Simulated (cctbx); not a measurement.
# What bonding does to the structure factors of ScAl

ScAl, cubic, space group Pm3̄m (No. 221), with a = 3.376 Å. Static structure factors of the conventional cell, from a density by PBE in GPAW (a 450 eV cutoff and 7 × 7 × 7 k-points), are set against those of free spherical atoms at the same places. The geometry is the one relaxed with PBE. The right panel gives the relative changes of the structure factors for X-rays and for electrons, without the weakest reflections.

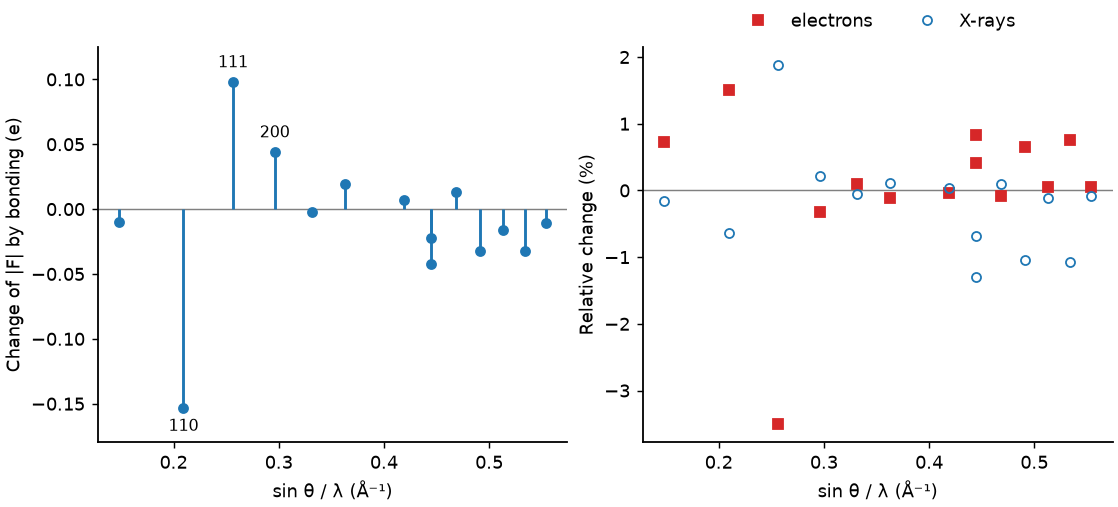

Among the reflections shown the largest change is on 110: |F| goes from 23.85 to 23.70 e, a change of −0.6 %. Past 0.36 Å⁻¹ no reflection shown changes by more than 0.05 e. The outer electrons, which bonding moves, are spread out in space, so they scatter to low angles; the compact cores rule the rest. Electrons feel the nuclei and the electrons together, and at low angles the two nearly cancel, so the same change of density weighs more: for electrons the structure factor of 111 changes by −3.5 %, for X-rays by 1.9 %.

Whether ScAl takes this structure at room conditions isn't tested here.

Values given without a source come from calculations.

Measured cost of this study's runs, whether or not they are used above (ScAl), on shared hosts:

| program | run | level | atoms | k-mesh | cutoff | hardware | wall time |
| --- | --- | --- | --- | --- | --- | --- | --- |
| GPAW | SCF and density | PBE | 2 | 7×7×7 | 450 eV | 4 MPI ranks of Arm Neoverse V1 | 5 s |
| cctbx | structure factors | – | – | – | – | 1 thread of Arm Neoverse V1 | 0.67 s |

Each time is that of one step. Some steps read the files of earlier runs, which need not all be listed here.
